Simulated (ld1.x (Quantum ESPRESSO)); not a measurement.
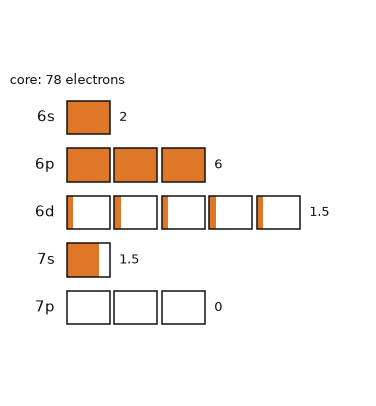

The valence shells of the reference configuration: a box for each of the 2l + 1 orbitals, shaded by the share of the shell that is filled, with the electron count at the right.

Pseudopotential generation: Ac (part 1 of 2)

- system: actinium (Ac, Z = 89), core [Xe] 4f14 5d10, reference valence 6s2 6p6 6d1.5 7s1.5 7p0, valence charge 11.
- method: TM potential, LDA (PZ), scalar-relativistic, made with ld1.x (Quantum ESPRESSO) 7.5

## Input
```
 &input
   title='Ac', zed=89., rel=1, dft='PZ', iswitch=3,
   config='[Rn] 5f-2 6d1.5 7s1.5 7p0',
   nld=4, rlderiv=4.50, eminld=-5.0, emaxld=5.0, deld=0.02
 /
 &inputp
   pseudotype=2, tm=.true., lloc=2,
   nlcc=.true.,
   file_pseudopw='Ac.UPF', file_wfcaegen='ae.wfc', file_wfcncgen='nc.wfc', file_beta='beta', file_chi='chi'
 /
4
6S  1  0   2.00   0.00  2.40  2.40  0.0
6P  2  1   6.00   0.00  3.15  3.15  0.0
5F  4  3  -2.00   0.40  3.80  3.80  0.0
6D  3  2   1.50   0.00  4.15  4.15  0.0
 &test
   configts(1)='6s2 6p6 6d1.5 7s1.5 7p0'
 /
```

## Input of the test run
```
 &input
   title='Ac', zed=89., rel=1, dft='PZ', iswitch=2,
   config='[Rn] 5f-2 6d1.5 7s1.5 7p0'
 /
 &test
   file_pseudo='Ac.UPF', nconf=10,
   configts(1)='6s2 6p6 6d1.5 7s1.5 7p0',
   configts(2)='6s2 6p6 6d1 7s2 7p0',
   configts(3)='6s2 6p6 6d1 7s1 7p0',
   configts(4)='6s2 6p6 6d1 7s0 7p0',
   configts(5)='6s2 6p6 6d0 7s2 7p0',
   configts(6)='6s2 6p6 6d1 7s0 7p1',
   configts(7)='6s2 6p6 6d2 7s0 7p0',
   configts(8)='6s2 6p6 6d0 7s2 7p1',
   configts(9)='6s2 6p6 6d1.5 7s1.5 7p0', lsdts(9)=1,
   configts(10)='6s2 6p6 6d1 7s2 7p0', lsdts(10)=1
 /
```

Hardware: 1 CPU thread, shared host.

Launched with:
```bash
ld1.x < Ac.in > Ac.out
```

## The program's output
```
     Program LD1 v.7.5
     --------------------------- All-electron run ----------------------------

     Ac
     scalar relativistic calculation

     atomic number is 89.00
     dft =PZ   lsd =0 sic =0 latt =0  beta=0.20 tr2=1.0E-14
     Exchange-correlation= PZ
                           (   1   1   0   0   0   0   0)
     mesh =1289 r(mesh) = 100.62127 a.u. xmin = -7.00 dx = 0.01250
     1 Ry =  13.60569312 eV, c = 137.03599908

     n l     nl                  e(Ry)          e(Ha)          e(eV)
     1 0     1S 1( 2.00)     -7867.5591     -3933.7796   -107043.5951
     2 0     2S 1( 2.00)     -1452.4751      -726.2375    -19761.9299
     2 1     2P 1( 6.00)     -1219.6112      -609.8056    -16593.6552
     3 0     3S 1( 2.00)      -362.1505      -181.0752     -4927.3082
     3 1     3P 1( 6.00)      -296.9777      -148.4889     -4040.5881
     4 0     4S 1( 2.00)       -89.8961       -44.9481     -1223.0991
     4 1     4P 1( 6.00)       -68.5860       -34.2930      -933.1594
     3 2     3D 1(10.00)      -237.6005      -118.8003     -3232.7202
     5 0     5S 1( 2.00)       -19.2892        -9.6446      -262.4423
     5 1     5P 1( 6.00)       -12.8383        -6.4192      -174.6745
     4 2     4D 1(10.00)       -46.1989       -23.0995      -628.5685
     6 0     6S 1( 2.00)        -2.9694        -1.4847       -40.4014
     5 2     5D 1(10.00)        -5.8612        -2.9306       -79.7458
     4 3     4F 1(14.00)       -22.0961       -11.0480      -300.6322
     6 1     6P 1( 6.00)        -1.4602        -0.7301       -19.8670
     6 2     6D 1( 1.50)        -0.1590        -0.0795        -2.1629
     7 0     7S 1( 1.50)        -0.2899        -0.1449        -3.9436
     7 1     7P 1( 0.00)        -0.0876        -0.0438        -1.1920

     final scf error:  5.2E-15 reached in  27 iterations

     Etot =  -51381.577875 Ry,  -25690.788937 Ha, -699081.980739 eV

     Ekin =   59686.366459 Ry,   29843.183230 Ha,  812074.385669 eV
     Encl = -129476.944657 Ry,  -64738.472329 Ha,-1761623.575509 eV
     Eh   =   19272.722036 Ry,    9636.361018 Ha,  262218.741672 eV
     Exc  =    -863.721713 Ry,    -431.860857 Ha,  -11751.532571 eV

     normalization and overlap integrals

     s(1S/1S) =  1.000000  <r> =   0.0143  <r2> =    0.0003  r(max) =   0.0086
     s(2S/2S) =  1.000000  <r> =   0.0602  <r2> =    0.0043  r(max) =   0.0510
     s(2P/2P) =  1.000000  <r> =   0.0556  <r2> =    0.0038  r(max) =   0.0428
     s(3S/3S) =  1.000000  <r> =   0.1553  <r2> =    0.0276  r(max) =   0.1439
     s(3P/3P) =  1.000000  <r> =   0.1588  <r2> =    0.0293  r(max) =   0.1457
     s(4S/4S) =  1.000000  <r> =   0.3378  <r2> =    0.1288  r(max) =   0.3203
     s(4P/4P) =  1.000000  <r> =   0.3628  <r2> =    0.1494  r(max) =   0.3409
     s(3D/3D) =  1.000000  <r> =   0.1443  <r2> =    0.0243  r(max) =   0.1193
     s(5S/5S) =  1.000000  <r> =   0.7135  <r2> =    0.5691  r(max) =   0.6696
     s(5P/5P) =  1.000000  <r> =   0.8046  <r2> =    0.7267  r(max) =   0.7493
     s(4D/4D) =  1.000000  <r> =   0.3775  <r2> =    0.1641  r(max) =   0.3452
     s(6S/6S) =  1.000000  <r> =   1.5975  <r2> =    2.8521  r(max) =   1.4533
     s(5D/5D) =  1.000000  <r> =   0.9611  <r2> =    1.0507  r(max) =   0.8597
     s(4F/4F) =  1.000000  <r> =   0.3788  <r2> =    0.1688  r(max) =   0.3009
     s(6P/6P) =  1.000000  <r> =   1.9796  <r2> =    4.4176  r(max) =   1.7531
     s(6D/6D) =  1.000000  <r> =   3.6145  <r2> =   15.6417  r(max) =   2.6815
     s(7S/7S) =  1.000000  <r> =   4.3491  <r2> =   21.3583  r(max) =   3.7579
     s(7P/7P) =  1.000000  <r> =   6.3338  <r2> =   45.7833  r(max) =   5.3327

     ------------------------ End of All-electron run ------------------------

     --------------------- Generating NC pseudopotential ---------------------

      Generating local pot.: lloc=2, matching radius rcloc =   4.1500

      Computing core charge for nlcc:

       r > 1.30 : true rho core
       r < 1.30 : rho core = a sin(br)/r    a=  13.42  b=   2.08

      Integrated core pseudo-charge :  12.17

      Wfc   6S  rcut= 2.426  Using Troullier-Martins method

      Wfc   6P  rcut= 3.115  Using Troullier-Martins method

      Wfc   5F  rcut= 3.805  Using Troullier-Martins method

     ------------------- End of pseudopotential generation -------------------

     --------------------------- All-electron run ----------------------------

     Ac
     scalar relativistic calculation

     atomic number is 89.00
     dft =PZ   lsd =0 sic =0 latt =0  beta=0.20 tr2=1.0E-14
     Exchange-correlation= PZ
                           (   1   1   0   0   0   0   0)
     mesh =1289 r(mesh) = 100.62127 a.u. xmin = -7.00 dx = 0.01250
     1 Ry =  13.60569312 eV, c = 137.03599908

     n l     nl                  e(Ry)          e(Ha)          e(eV)
     1 0     1S 1( 2.00)     -7867.5591     -3933.7796   -107043.5951
     2 0     2S 1( 2.00)     -1452.4751      -726.2375    -19761.9299
     2 1     2P 1( 6.00)     -1219.6112      -609.8056    -16593.6552
     3 0     3S 1( 2.00)      -362.1505      -181.0752     -4927.3082
     3 1     3P 1( 6.00)      -296.9777      -148.4889     -4040.5881
     4 0     4S 1( 2.00)       -89.8961       -44.9481     -1223.0991
     4 1     4P 1( 6.00)       -68.5860       -34.2930      -933.1594
     3 2     3D 1(10.00)      -237.6005      -118.8003     -3232.7202
     5 0     5S 1( 2.00)       -19.2892        -9.6446      -262.4423
     5 1     5P 1( 6.00)       -12.8383        -6.4192      -174.6745
     4 2     4D 1(10.00)       -46.1989       -23.0995      -628.5685
     6 0     6S 1( 2.00)        -2.9694        -1.4847       -40.4014
     5 2     5D 1(10.00)        -5.8612        -2.9306       -79.7458
     4 3     4F 1(14.00)       -22.0961       -11.0480      -300.6322
     6 1     6P 1( 6.00)        -1.4602        -0.7301       -19.8670
     6 2     6D 1( 1.50)        -0.1590        -0.0795        -2.1629
     7 0     7S 1( 1.50)        -0.2899        -0.1449        -3.9436
     7 1     7P 1( 0.00)        -0.0876        -0.0438        -1.1920

     final scf error:  5.2E-15 reached in  27 iterations

     Etot =  -51381.577875 Ry,  -25690.788937 Ha, -699081.980739 eV

     Ekin =   59686.366459 Ry,   29843.183230 Ha,  812074.385669 eV
     Encl = -129476.944657 Ry,  -64738.472329 Ha,-1761623.575509 eV
     Eh   =   19272.722036 Ry,    9636.361018 Ha,  262218.741672 eV
     Exc  =    -863.721713 Ry,    -431.860857 Ha,  -11751.532571 eV

     normalization and overlap integrals

     s(1S/1S) =  1.000000  <r> =   0.0143  <r2> =    0.0003  r(max) =   0.0086
     s(2S/2S) =  1.000000  <r> =   0.0602  <r2> =    0.0043  r(max) =   0.0510
     s(2P/2P) =  1.000000  <r> =   0.0556  <r2> =    0.0038  r(max) =   0.0428
     s(3S/3S) =  1.000000  <r> =   0.1553  <r2> =    0.0276  r(max) =   0.1439
     s(3P/3P) =  1.000000  <r> =   0.1588  <r2> =    0.0293  r(max) =   0.1457
     s(4S/4S) =  1.000000  <r> =   0.3378  <r2> =    0.1288  r(max) =   0.3203
     s(4P/4P) =  1.000000  <r> =   0.3628  <r2> =    0.1494  r(max) =   0.3409
     s(3D/3D) =  1.000000  <r> =   0.1443  <r2> =    0.0243  r(max) =   0.1193
     s(5S/5S) =  1.000000  <r> =   0.7135  <r2> =    0.5691  r(max) =   0.6696
     s(5P/5P) =  1.000000  <r> =   0.8046  <r2> =    0.7267  r(max) =   0.7493
     s(4D/4D) =  1.000000  <r> =   0.3775  <r2> =    0.1641  r(max) =   0.3452
     s(6S/6S) =  1.000000  <r> =   1.5975  <r2> =    2.8521  r(max) =   1.4533
     s(5D/5D) =  1.000000  <r> =   0.9611  <r2> =    1.0507  r(max) =   0.8597
     s(4F/4F) =  1.000000  <r> =   0.3788  <r2> =    0.1688  r(max) =   0.3009
     s(6P/6P) =  1.000000  <r> =   1.9796  <r2> =    4.4176  r(max) =   1.7531
     s(6D/6D) =  1.000000  <r> =   3.6145  <r2> =   15.6417  r(max) =   2.6815
     s(7S/7S) =  1.000000  <r> =   4.3491  <r2> =   21.3583  r(max) =   3.7579
     s(7P/7P) =  1.000000  <r> =   6.3338  <r2> =   45.7833  r(max) =   5.3327

     ------------------------ End of All-electron run ------------------------

     Computing logarithmic derivative in   4.50475

       Warning: n=1, l=0 expected 0 nodes, found 1
       Setting wfc to zero for this iteration
       (This warning will only be printed once per wavefunction)

       Warning: n=2, l=1 expected 0 nodes, found 1
       Setting wfc to zero for this iteration
       (This warning will only be printed once per wavefunction)

     Computing logarithmic derivative in   4.50475
     Computing the partial wave expansion
     R is outside the sphere for l=    0 j= 0.00
     R is outside the sphere for l=    1 j= 0.00
       no projector for channel:   2
     R is outside the sphere for l=    3 j= 0.00

     ---------------------- Testing the pseudopotential ----------------------

     Ac
     scalar relativistic calculation

     atomic number is 89.00   valence charge is 11.00
     dft =PZ   lsd =0 sic =0 latt =0  beta=0.20 tr2=1.0E-14
     mesh =1289 r(mesh) = 100.62127 xmin = -7.00 dx = 0.01250

     n l     nl             e AE (Ry)        e PS (Ry)    De AE-PS (Ry)
     1 0     6S   1( 2.00)       -2.96945       -2.96944       -0.00000
     2 1     6P   1( 6.00)       -1.46019       -1.46019        0.00000
     3 2     6D   1( 1.50)       -0.15897       -0.15897        0.00000
     2 0     7S   1( 1.50)       -0.28985       -0.34952        0.05967  !
     3 1     7P   1( 0.00)       -0.08761       -0.09119        0.00358

     eps = 7.0E-15  iter = 18

     Etot =  -51381.577875 Ry,  -25690.788937 Ha, -699081.980739 eV
     Etotps =   -78.543983 Ry,     -39.271991 Ha,   -1068.645324 eV

     Ekin =      13.120880 Ry,       6.560440 Ha,     178.518672 eV
     Encl =    -106.933323 Ry,     -53.466662 Ha,   -1454.901979 eV
     Ehrt =      47.734344 Ry,      23.867172 Ha,     649.458841 eV
     Ecxc =     -27.663481 Ry,     -13.831741 Ha,    -376.380836 eV
     (Ecc =     -16.814012 Ry,      -8.407006 Ha,    -228.766284 eV)
     Epseu=      -4.802403 Ry,      -2.401202 Ha,     -65.340022 eV

     ---------------------- End of pseudopotential test ----------------------
```

## Output of the test run (extracts)
```
     ---------------------- Testing the pseudopotential ----------------------

     Ac
     scalar relativistic calculation

     atomic number is 89.00   valence charge is 11.00
     dft =PZ   lsd =0 sic =0 latt =0  beta=0.20 tr2=1.0E-14
     mesh =1289 r(mesh) = 100.62127 xmin = -7.00 dx = 0.01250

     n l     nl             e AE (Ry)        e PS (Ry)    De AE-PS (Ry)
     1 0     6S   1( 2.00)       -2.96945       -2.96944       -0.00000
     2 1     6P   1( 6.00)       -1.46019       -1.46019        0.00000
     3 2     6D   1( 1.50)       -0.15897       -0.15897        0.00000
     2 0     7S   1( 1.50)       -0.28985       -0.34952        0.05967  !
     3 1     7P   1( 0.00)       -0.08761       -0.09119        0.00358

     eps = 6.9E-15  iter = 18

     Etot =  -51381.577874 Ry,  -25690.788937 Ha, -699081.980733 eV
     Etotps =   -78.543983 Ry,     -39.271991 Ha,   -1068.645323 eV

     Ekin =      13.120880 Ry,       6.560440 Ha,     178.518673 eV
     Encl =    -106.933323 Ry,     -53.466662 Ha,   -1454.901979 eV
     Ehrt =      47.734344 Ry,      23.867172 Ha,     649.458841 eV
     Ecxc =     -27.663481 Ry,     -13.831741 Ha,    -376.380836 eV
     (Ecc =     -16.814012 Ry,      -8.407006 Ha,    -228.766284 eV)
     Epseu=      -4.802403 Ry,      -2.401202 Ha,     -65.340022 eV

     ---------------------- End of pseudopotential test ----------------------

     ---------------------- Testing the pseudopotential ----------------------

     Ac
     scalar relativistic calculation

     atomic number is 89.00   valence charge is 11.00
     dft =PZ   lsd =0 sic =0 latt =0  beta=0.20 tr2=1.0E-14
     mesh =1289 r(mesh) = 100.62127 xmin = -7.00 dx = 0.01250

     n l     nl             e AE (Ry)        e PS (Ry)    De AE-PS (Ry)
     1 0     6S   1( 2.00)       -3.00040       -2.97619       -0.02421  !
     2 1     6P   1( 6.00)       -1.48823       -1.46999       -0.01825  !
     3 2     6D   1( 1.00)       -0.17477       -0.16581       -0.00896  !
     2 0     7S   1( 2.00)       -0.30063       -0.35262        0.05199  !
     3 1     7P   1( 0.00)       -0.09202       -0.09190       -0.00011

     eps = 8.7E-15  iter = 16

     Etot =  -51381.641982 Ry,  -25690.820991 Ha, -699082.852966 eV
     Etotps =   -78.638335 Ry,     -39.319168 Ha,   -1069.929058 eV
     dEtot_ae =      -0.064108 Ry
     dEtot_ps =      -0.094353 Ry,   Delta E=       0.030245 Ry

     Ekin =      12.976173 Ry,       6.488087 Ha,     176.549832 eV
     Encl =    -106.757177 Ry,     -53.378589 Ha,   -1452.505393 eV
     Ehrt =      47.632196 Ry,      23.816098 Ha,     648.069036 eV
     Ecxc =     -27.679677 Ry,     -13.839838 Ha,    -376.601190 eV
     (Ecc =     -16.814012 Ry,      -8.407006 Ha,    -228.766284 eV)
     Epseu=      -4.809850 Ry,      -2.404925 Ha,     -65.441344 eV

     ---------------------- End of pseudopotential test ----------------------

     ---------------------- Testing the pseudopotential ----------------------

     Ac
     scalar relativistic calculation

     atomic number is 89.00   valence charge is 11.00
     dft =PZ   lsd =0 sic =0 latt =0  beta=0.20 tr2=1.0E-14
     mesh =1289 r(mesh) = 100.62127 xmin = -7.00 dx = 0.01250

     n l     nl             e AE (Ry)        e PS (Ry)    De AE-PS (Ry)
     1 0     6S   1( 2.00)       -3.43027       -3.45911        0.02884  !
     2 1     6P   1( 6.00)       -1.91477       -1.94155        0.02678  !
     3 2     6D   1( 1.00)       -0.56182       -0.58510        0.02327  !
     2 0     7S   1( 1.00)       -0.65621       -0.76006        0.10386  !
     3 1     7P   1( 0.00)       -0.38850       -0.41921        0.03070  !

     eps = 4.6E-15  iter = 11

     Etot =  -51381.167268 Ry,  -25690.583634 Ha, -699076.394155 eV
     Etotps =   -78.087334 Ry,     -39.043667 Ha,   -1062.432300 eV
     dEtot_ae =       0.410606 Ry
     dEtot_ps =       0.456649 Ry,   Delta E=      -0.046043 Ry

     Ekin =      12.779395 Ry,       6.389697 Ha,     173.872521 eV
     Encl =    -101.545875 Ry,     -50.772938 Ha,   -1381.602019 eV
     Ehrt =      42.741190 Ry,      21.370595 Ha,     581.523514 eV
     Ecxc =     -27.235378 Ry,     -13.617689 Ha,    -370.556198 eV
     (Ecc =     -16.814012 Ry,      -8.407006 Ha,    -228.766284 eV)
     Epseu=      -4.826665 Ry,      -2.413332 Ha,     -65.670118 eV

     ---------------------- End of pseudopotential test ----------------------

     ---------------------- Testing the pseudopotential ----------------------

     Ac
     scalar relativistic calculation

     atomic number is 89.00   valence charge is 11.00
     dft =PZ   lsd =0 sic =0 latt =0  beta=0.20 tr2=1.0E-14
     mesh =1289 r(mesh) = 100.62127 xmin = -7.00 dx = 0.01250

     n l     nl             e AE (Ry)        e PS (Ry)    De AE-PS (Ry)
     1 0     6S   1( 2.00)       -3.92528       -4.02925        0.10397  !
     2 1     6P   1( 6.00)       -2.40249       -2.49092        0.08843  !
     3 2     6D   1( 1.00)       -0.99674       -1.06790        0.07116  !
     2 0     7S   1( 0.00)       -1.04042       -1.22771        0.18729  !
     3 1     7P   1( 0.00)       -0.71172       -0.80222        0.09050  !

     eps = 2.1E-15  iter =  8

     Etot =  -51380.320055 Ry,  -25690.160028 Ha, -699064.867234 eV
     Etotps =   -77.098353 Ry,     -38.549176 Ha,   -1048.976530 eV
     dEtot_ae =       1.257819 Ry
     dEtot_ps =       1.445630 Ry,   Delta E=      -0.187811 Ry

     Ekin =      12.360368 Ry,       6.180184 Ha,     168.171372 eV
     Encl =     -95.418803 Ry,     -47.709401 Ha,   -1298.238949 eV
     Ehrt =      37.515360 Ry,      18.757680 Ha,     510.422474 eV
     Ecxc =     -26.693303 Ry,     -13.346651 Ha,    -363.180887 eV
     (Ecc =     -16.814012 Ry,      -8.407006 Ha,    -228.766284 eV)
     Epseu=      -4.861975 Ry,      -2.430988 Ha,     -66.150540 eV

     ---------------------- End of pseudopotential test ----------------------

     ---------------------- Testing the pseudopotential ----------------------

     Ac
     scalar relativistic calculation

     atomic number is 89.00   valence charge is 11.00
     dft =PZ   lsd =0 sic =0 latt =0  beta=0.20 tr2=1.0E-14
     mesh =1289 r(mesh) = 100.62127 xmin = -7.00 dx = 0.01250

     n l     nl             e AE (Ry)        e PS (Ry)    De AE-PS (Ry)
     1 0     6S   1( 2.00)       -3.52294       -3.48876       -0.03418  !
     2 1     6P   1( 6.00)       -1.99870       -1.97797       -0.02073  !
     3 2     6D   1( 0.00)       -0.61744       -0.61434       -0.00310
     2 0     7S   1( 2.00)       -0.69666       -0.77680        0.08014  !
     3 1     7P   1( 0.00)       -0.41584       -0.43036        0.01452  !

     eps = 4.9E-15  iter = 10

     Etot =  -51381.254025 Ry,  -25690.627013 Ha, -699077.574545 eV
     Etotps =   -78.256142 Ry,     -39.128071 Ha,   -1064.729047 eV
     dEtot_ae =       0.323849 Ry
     dEtot_ps =       0.287841 Ry,   Delta E=       0.036008 Ry

     Ekin =      12.429142 Ry,       6.214571 Ha,     169.107089 eV
     Encl =    -100.960827 Ry,     -50.480413 Ha,   -1373.642023 eV
     Ehrt =      42.377843 Ry,      21.188922 Ha,     576.579930 eV
     Ecxc =     -27.257182 Ry,     -13.628591 Ha,    -370.852859 eV
     (Ecc =     -16.814012 Ry,      -8.407006 Ha,    -228.766284 eV)
     Epseu=      -4.845118 Ry,      -2.422559 Ha,     -65.921184 eV

     ---------------------- End of pseudopotential test ----------------------

     ---------------------- Testing the pseudopotential ----------------------

     Ac
     scalar relativistic calculation

     atomic number is 89.00   valence charge is 11.00
     dft =PZ   lsd =0 sic =0 latt =0  beta=0.20 tr2=1.0E-14
     mesh =1289 r(mesh) = 100.62127 xmin = -7.00 dx = 0.01250

     n l     nl             e AE (Ry)        e PS (Ry)    De AE-PS (Ry)
     1 0     6S   1( 2.00)       -3.52282       -3.59704        0.07421  !
     2 1     6P   1( 6.00)       -2.00346       -2.06445        0.06099  !
     3 2     6D   1( 1.00)       -0.62920       -0.67043        0.04123  !
     2 0     7S   1( 0.00)       -0.70981       -0.84150        0.13169  !
     3 1     7P   1( 1.00)       -0.43664       -0.47043        0.03379  !

     eps = 2.7E-15  iter = 10

     Etot =  -51380.897461 Ry,  -25690.448731 Ha, -699072.723244 eV
     Etotps =   -77.731929 Ry,     -38.865964 Ha,   -1057.596767 eV
     dEtot_ae =       0.680413 Ry
     dEtot_ps =       0.812054 Ry,   Delta E=      -0.131641 Ry

     Ekin =      12.761543 Ry,       6.380772 Ha,     173.629638 eV
     Encl =    -100.122447 Ry,     -50.061223 Ha,   -1362.235286 eV
     Ehrt =      41.544432 Ry,      20.772216 Ha,     565.240788 eV
     Ecxc =     -27.033911 Ry,     -13.516955 Ha,    -367.815094 eV
     (Ecc =     -16.814012 Ry,      -8.407006 Ha,    -228.766284 eV)
     Epseu=      -4.881546 Ry,      -2.440773 Ha,     -66.416814 eV

     ---------------------- End of pseudopotential test ----------------------
```

(Continued in part 2.) Outcome of the run: generated, with a ghost state; the pseudo-atom misses its reference levels by up to 0.81 eV (7s, which has no pseudo-wave of its own); ld1.x warns of wrong node counts.

Cost: the calculation behind this took 2.4 s on one thread (processor not recorded).
